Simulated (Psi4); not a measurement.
# GeF4 (tetrafluorogermane): B3LYP/6-31G(d) (Cartesian functions)

What is the vertical ionisation energy of GeF4 (tetrafluorogermane) at B3LYP/6-31G* (Cartesian functions)? 

Program for the calculation: Psi4 1.11.

9 further runs of the same task are left out: 8 that didn't finish, 1 set aside as unsound or not needed.

**1. The molecule**

GeF4: 5 atoms, total charge 0, spin state singlet. As SMILES, `[F][Ge]([F])([F])[F]`. Geometry: relaxed at PBE0-D4/def2-TZVP.

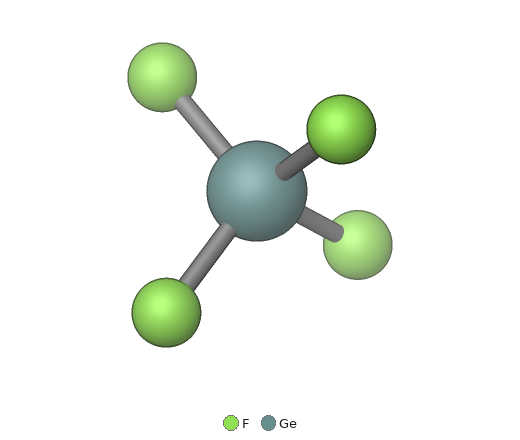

The structure, seen from a chosen angle (fluorine green, germanium teal).

**2. A single-point energy at B3LYP/6-31G(d) (Cartesian functions)**

job.inp

```
memory 2200 MB

molecule mol {
  F
  Ge 1 r2
  F 2 r3 1 a3
  F 2 r4 1 a4 3 d4
  F 2 r5 1 a5 3 d5

  r2 = 1.691498
  r3 = 1.691499
  a3 = 109.4687
  r4 = 1.691504
  a4 = 109.47443
  d4 = 120.00005
  r5 = 1.691499
  a5 = 109.47042
  d5 = -120.00164
  units angstrom
  symmetry c1
  no_reorient
  no_com
}

set basis 6-31G*
set reference rks
set puream false
set e_convergence 1e-09
set d_convergence 1e-08
set scf_type pk
set dft_radial_points 99
set dft_spherical_points 590

energy("b3lyp")
```

Command:

```bash
$ psi4 -n 1 job.inp job.out
```

job.out, shortened:

```text
[...]
  Running in c1 symmetry.
[...]
  Nuclear repulsion =  453.504088634689083
[...]
  Multiplicity = 1
[...]
  Nalpha       = 34
  Nbeta        = 34
[...]
    Number of basis functions: 95
[...]
   @RKS iter   1: -2474.98634544842844   -2.19890e+00   3.03612e-02 ADIIS/DIIS
[...]
   @RKS iter   9: -2476.26065340216473   -1.27329e-11   9.93483e-09 DIIS
[...]
    Orbital Energies [Eh]
    ---------------------
    Doubly Occupied:
       1A   -398.874913     2A    -49.924370     3A    -44.449460
       4A    -44.449460     5A    -44.449459     6A    -24.733239
       7A    -24.733238     8A    -24.733237     9A    -24.733231
      10A     -6.362236    11A     -4.533554    12A     -4.533553
      13A     -4.533553    14A     -1.355600    15A     -1.355599
      16A     -1.355598    17A     -1.335330    18A     -1.335329
      19A     -1.233370    20A     -1.183725    21A     -1.183723
      22A     -1.183720    23A     -0.622372    24A     -0.519786
      25A     -0.519785    26A     -0.519783    27A     -0.457814
      28A     -0.457810    29A     -0.452241    30A     -0.452241
      31A     -0.452239    32A     -0.435294    33A     -0.435294
      34A     -0.435292
[...]
  @RKS Final Energy: -2476.26065340216473
   => Energetics <=
    Nuclear Repulsion Energy =            453.5040886346890829
    One-Electron Energy =               -4353.8689562509271127
    Two-Electron Energy =                1521.6519715185315818
    DFT Exchange-Correlation Energy =     -97.5477573044582726
    Empirical Dispersion Energy =           0.0000000000000000
    VV10 Nonlocal Energy =                  0.0000000000000000
    Total Energy =                      -2476.2606534021642801
[...]
 Multipole Moments:
 ------------------------------------------------------------------------------------
     Multipole            Electronic (a.u.)      Nuclear  (a.u.)        Total (a.u.)
 ------------------------------------------------------------------------------------
 L = 1.  Multiply by 2.5417464519 to convert [e a0] to [Debye]
 Dipole X            :          0.0000030           -0.0000058           -0.0000027
 Dipole Y            :         -0.0000094            0.0000047           -0.0000048
 Dipole Z            :         -0.0000038           -0.0000003           -0.0000041
 Magnitude           :                                                    0.0000069
[...]
```

It took 18 s on 1 thread of AMD EPYC 7R43 (Zen 3), shared host; peak memory 0.95 GiB.

**3. The doublet cation: energy and gradient at UB3LYP/6-31G(d) (Cartesian functions)**

f4ge.xyz

```xyz
5
F4Ge
F     -0.454480     0.095450     1.626500
Ge     0.000000     0.000000     0.000000
F      1.278170    -1.095570    -0.164850
F     -1.316060    -0.525960    -0.923330
F      0.492370     1.526090    -0.538320
```

run.py

```python
import numpy as np
from ase.calculators.psi4 import Psi4
from ase.io import read

mol = read('f4ge.xyz')
calc = Psi4(atoms=mol, method='b3lyp', basis='6-31G*', memory='2200MB', num_threads=1, charge=1, multiplicity=2, label='f4ge', reference='uks')
calc.psi4.set_options({'puream': False, 'e_convergence': 1e-09, 'd_convergence': 1e-08, 'scf_type': 'pk', 'dft_radial_points': 99, 'dft_spherical_points': 590, 'maxiter': 100})
mol.calc = calc

forces = mol.get_forces()
print(f'energy: {mol.get_potential_energy():.6f} eV')
print('forces / eV A^-1')
print(np.round(forces, 5))
```

Command:

```bash
$ python run.py
```

f4ge.dat, shortened:

```text
[...]
  Running in c1 symmetry.
[...]
  Nuclear repulsion =  453.504144493716979
[...]
  Multiplicity = 2
[...]
  Nalpha       = 34
  Nbeta        = 33
[...]
    Number of basis functions: 95
[...]
   @UKS iter   1: -2474.42623819905521   -1.63879e+00   3.04791e-02 DIIS/ADIIS
[...]
   @UKS iter  42: -2475.71835274484147   -4.63842e-11   7.75495e-09 DIIS
[...]
   @S^2 Observed:                7.550940170E-01
[...]
  @UKS Final Energy: -2475.71835274484147
   => Energetics <=
    Nuclear Repulsion Energy =            453.5041444937169786
    One-Electron Energy =               -4333.7958988760492502
    Two-Electron Energy =                1501.7116792232579883
    DFT Exchange-Correlation Energy =     -97.1382775857668577
    Empirical Dispersion Energy =           0.0000000000000000
    VV10 Nonlocal Energy =                  0.0000000000000000
    Total Energy =                      -2475.7183527448410132
[...]
 Multipole Moments:
 ------------------------------------------------------------------------------------
     Multipole            Electronic (a.u.)      Nuclear  (a.u.)        Total (a.u.)
 ------------------------------------------------------------------------------------
 L = 1.  Multiply by 2.5417464519 to convert [e a0] to [Debye]
 Dipole X            :          0.0000237            0.0000000            0.0000237
 Dipole Y            :         -0.0000755            0.0000072           -0.0000683
 Dipole Z            :          0.0000380            0.0000000            0.0000380
 Magnitude           :                                                    0.0000817
[...]
  -Total Gradient:
     Atom            X                  Y                   Z
    ------   -----------------  -----------------  -----------------
       1        0.003795642696    -0.002019187227    -0.021829799452
       2        0.000004483187    -0.000005055242     0.000005786226
       3       -0.015373453240     0.015948057524     0.001259924727
       4        0.015936257001     0.006795576904     0.013982454512
       5       -0.004337897411    -0.020839466512     0.006583176033
[...]
```

The script printed:

```text
energy: -67367.727784 eV
forces / eV A^-1
[[-1.95180e-01  1.03830e-01  1.12253e+00]
 [-2.30000e-04  2.60000e-04 -3.00000e-04]
 [ 7.90530e-01 -8.20080e-01 -6.47900e-02]
 [-8.19480e-01 -3.49440e-01 -7.19010e-01]
 [ 2.23060e-01  1.07161e+00 -3.38520e-01]]
```

It took 98 s on 1 thread of AMD EPYC 7R43 (Zen 3), shared host; peak memory 0.99 GiB.

**4. Outcome**

Level: B3LYP/6-31G* (Cartesian functions).

| quantity | value |
| --- | --- |
| singlet GeF4: total energy | -2476.26065 Eh |
| singlet GeF4: dipole moment | 0.00 D |
| singlet GeF4: HOMO energy | -11.84 eV |
| singlet GeF4: LUMO energy | -1.95 eV |
| singlet GeF4: HOMO–LUMO gap | 9.90 eV |
| doublet cation: total energy | -2475.71835 Eh |
| doublet cation: HOMO energy (highest over α and β) | -19.12 eV |
| doublet cation: LUMO energy (lowest over α and β) | -17.68 eV |
| doublet cation: ⟨S²⟩ | 0.755 |
| doublet cation: largest force on an atom | 1.146 eV/Å |
| vertical ionisation energy (to the doublet cation) | 14.757 eV |

What this shows: The vertical ionisation energy comes to 14.76 eV (340 kcal/mol). −ε(HOMO) before ionisation, 11.84 eV, is 2.91 eV below this ionisation energy.
